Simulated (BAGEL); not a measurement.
# N2O (nitrous oxide), step by step

Aim: a structure relaxation (HF/def2-TZVP), then the energy (RI-MP2/def2-TZVP) of N2O (nitrous oxide). 

The results are computed with BAGEL 1.2.2.

2 further runs of the same task are left out: 2 that didn't finish.

### 1 The system as given

N2O: 3 atoms, total charge 0, spin state singlet. As SMILES, `N#[N+][O-]`. All atoms were displaced at random from a relaxed shape. The run starts from this shape.

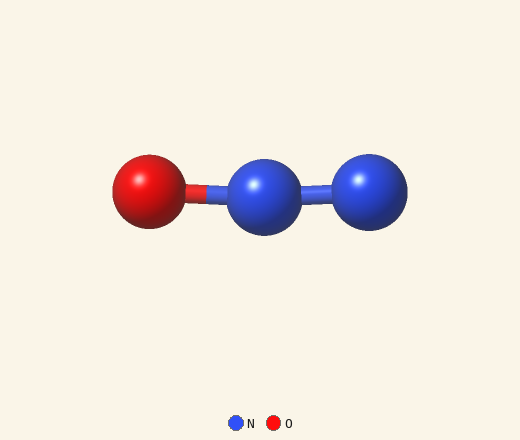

Viewed from a chosen angle; nitrogen blue, oxygen red.

### 2 A structure relaxation at HF/def2-TZVP (density fitting with tzvpp-jkfit) (run 1)

File calc.json:

```json
{ "bagel": [

{
  "title": "molecule",
  "basis": "def2-tzvp.json",
  "df_basis": "tzvpp-jkfit",
  "angstrom": "true",
  "geometry": [
    { "atom": "N", "xyz": [   -0.519342,    1.026014,   -0.140903 ] },
    { "atom": "N", "xyz": [   -0.045986,    0.031580,   -0.044354 ] },
    { "atom": "O", "xyz": [    0.534536,   -1.011364,    0.161685 ] }
  ]
},
{
  "title": "optimize",
  "internal": "false",
  "maxiter": 40,
  "maxgrad": 1.0e-4,
  "method": [
    {
      "title": "hf",
      "charge": 0,
      "maxiter": 100
    }
  ]
}

]}
```

The basis set def2-TZVP is read from a file made from the Basis Set Exchange's data (not shown).

Started as:

```sh
$ BAGEL_NUM_THREADS=1 BAGEL calc.json > calc.out
```

Standard output:

```text
* using 1 threads per process

  ===============================================================
  ===============================================================

  *** Geometry ***

  { "atom" : "N", "xyz" : [     -0.981414,      1.938885,     -0.266268 ] },
  { "atom" : "N", "xyz" : [     -0.086901,      0.059678,     -0.083817 ] },
  { "atom" : "O", "xyz" : [      1.010127,     -1.911201,      0.305540 ] },

  Number of auxiliary basis functions:      231

  Since a DF basis is specified, we compute 2- and 3-index integrals:
    o Being stored without compression. Storage requirement is 0.016 GB

  Number of basis functions:       93
  Number of electrons      :       22

    * METHOD: MOLECULE                             0.06

    * Use approximate Hessian for optimization

  *** RHF ***

  === Nuclear Repulsion ===
    60.7268252931

      * DIIS with orbital gradients will be used.

  === RHF iteration (def2-tzvp.json) ===
      0       -183.64572565          0.02000833           0.01
      1       -183.68901362          0.01645582           0.01
      2       -183.75611011          0.00259562           0.01
      3       -183.75787095          0.00133806           0.01
      4       -183.75845081          0.00045791           0.01
      5       -183.75850989          0.00013499           0.01
      6       -183.75851919          0.00005288           0.01
      7       -183.75852062          0.00001045           0.01
      8       -183.75852064          0.00000782           0.01
      9       -183.75852066          0.00000160           0.01
     10       -183.75852066          0.00000099           0.01
     11       -183.75852066          0.00000035           0.01
     12       -183.75852066          0.00000018           0.01
     13       -183.75852066          0.00000008           0.01
     14       -183.75852066          0.00000004           0.01
     15       -183.75852066          0.00000002           0.01
     16       -183.75852066          0.00000001           0.01
    * SCF iteration converged.

    * Permanent dipole moment:
           (    0.186346,    -0.308645,     0.079106) a.u.

  * Nuclear energy gradient

    o Atom   0
        x         -0.0309597341
        y          0.0775330579
        z         -0.0001167833
    o Atom   1
        x         -0.0002258675
        y         -0.0316924164
        z         -0.0160054411
    o Atom   2
        x          0.0311856016
        y         -0.0458406415
        z          0.0161222244
  * Gradient computed with                              0.49

  === Convergence status ===

                         Maximum     Tolerance   Converged?
  * Gradient            0.077533      0.000100           No
  * Displacement        0.076657      0.000040           No
  * Energy change    -183.758521      0.000001           No

  *** Geometry optimization started ***
     iter         energy               grad rms       time

      1       -183.75852066          0.03584591        0.78
      2       -183.75936241          0.06101011        0.74
      3       -183.76275784          0.02266089        0.71
      4       -183.76369672          0.00695354        0.72
      5       -183.76392776          0.00272684        0.73
      6       -183.76402535          0.00184292        0.71
      7       -183.76403023          0.00011706        0.67
      8       -183.76403028          0.00001283        0.65

  *** Geometry ***

  { "atom" : "N", "xyz" : [     -0.955437,      1.887444,     -0.259415 ] },
  { "atom" : "N", "xyz" : [     -0.040843,      0.076073,     -0.018281 ] },
  { "atom" : "O", "xyz" : [      0.947095,     -1.880536,      0.242201 ] },

    * METHOD: OPTIMIZE                             5.71

  ===============================================================
```

It took 6 s on 1 thread of Arm Neoverse V2, shared host.

The path in brief:

```csv
step,energy from the first frame kept (eV),largest force (eV/Å)
0,0.0000,4.2930
1,-0.0229,7.1972
2,-0.1153,2.6952
3,-0.1408,0.7368
4,-0.1471,0.3434
5,-0.1498,0.2308
6,-0.1499,0.0142
7,-0.1499,0.0016
```

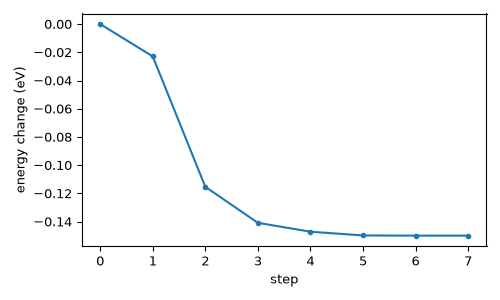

Energy along the run.

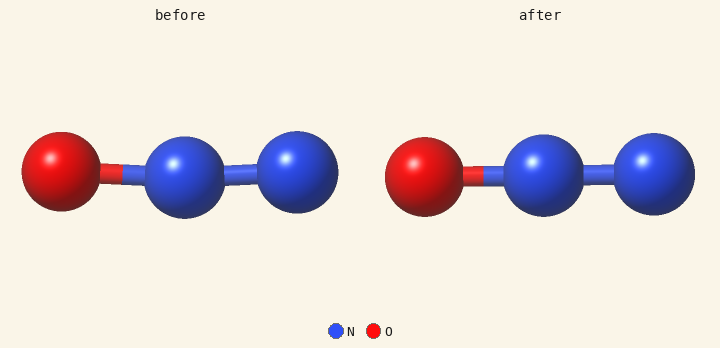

Before and after, at one scale.

After the run. Bond lengths: N1–N2 1.081 Å, N2–O3 1.168 Å. Angles: N1–N2–O3 180.0°.

### 3 A single-point energy at RI-MP2/def2-TZVP (density fitting with tzvpp-jkfit) (run 2)

File input.json:

```json
{ "bagel": [

{
  "title": "molecule",
  "basis": "def2-tzvp.json",
  "df_basis": "tzvpp-jkfit",
  "angstrom": "true",
  "geometry": [
    { "atom": "N", "xyz": [      -0.505595,       0.998792,      -0.137277 ] },
    { "atom": "N", "xyz": [      -0.021613,       0.040256,      -0.009674 ] },
    { "atom": "O", "xyz": [       0.501181,      -0.995137,       0.128167 ] }
  ]
},

{ "title": "hf" },

{ "title": "mp2", "ncore": 3 }

]}
```

The basis set def2-TZVP is read from a file made from the Basis Set Exchange's data (not shown).

Started as:

```sh
$ BAGEL_NUM_THREADS=1 BAGEL input.json > input.out
```

Standard output:

```text
* using 1 threads per process

  ===============================================================
  ===============================================================

  *** Geometry ***

  { "atom" : "N", "xyz" : [     -0.955436,      1.887443,     -0.259416 ] },
  { "atom" : "N", "xyz" : [     -0.040843,      0.076073,     -0.018281 ] },
  { "atom" : "O", "xyz" : [      0.947095,     -1.880536,      0.242201 ] },

  Number of auxiliary basis functions:      231

  Since a DF basis is specified, we compute 2- and 3-index integrals:
    o Being stored without compression. Storage requirement is 0.016 GB

  Number of basis functions:       93
  Number of electrons      :       22

    * METHOD: MOLECULE                             0.06

  *** RHF ***

  === Nuclear Repulsion ===
    62.5234964001

      * DIIS with orbital gradients will be used.

  === RHF iteration (def2-tzvp.json) ===
      0       -183.66024279          0.01916931           0.01
      1       -183.71185070          0.01456212           0.01
      2       -183.76216370          0.00236315           0.01
      3       -183.76357578          0.00115788           0.01
      4       -183.76398836          0.00038668           0.01
      5       -183.76402571          0.00009408           0.01
      6       -183.76402966          0.00003642           0.01
      7       -183.76403026          0.00000751           0.01
      8       -183.76403027          0.00000549           0.01
      9       -183.76403028          0.00000109           0.01
     10       -183.76403028          0.00000060           0.01
     11       -183.76403028          0.00000011           0.01
     12       -183.76403028          0.00000003           0.01
     13       -183.76403028          0.00000001           0.01
    * SCF iteration converged.

    * Permanent dipole moment:
           (    0.118838,    -0.235356,     0.031334) a.u.

    * METHOD: HF                                   0.23

  *** RHF ***

  === Nuclear Repulsion ===
    62.5234964001

      * DIIS with orbital gradients will be used.

  === RHF iteration (def2-tzvp.json) ===
      0       -183.76403028          0.00000000           0.01
    * SCF iteration converged.

    * Permanent dipole moment:
           (    0.118838,    -0.235356,     0.031334) a.u.

  === DF-MP2 calculation ===

    * freezing 3 orbitals
    * 3-index integral transformation done
    * assembly done

      MP2 correlation energy:   -0.6240178011      0.01

      MP2 total energy:       -184.3880480812

    * METHOD: MP2                                  0.04

  ===============================================================
```

It took 0.48 s on 1 thread of Arm Neoverse V2, shared host.

### 4 Summary of results

| quantity | value |
| --- | --- |
| run 1, HF/def2-TZVP: total energy at the end | -183.76403 Eh |
| run 2, RI-MP2/def2-TZVP: total energy | -184.38805 Eh |
| run 2, RI-MP2/def2-TZVP: correlation energy (3 core orbitals frozen) | -624.0 mEh |

The optimisation (run 1, HF/def2-TZVP) took 8 steps and changed the energy by -0.150 eV.
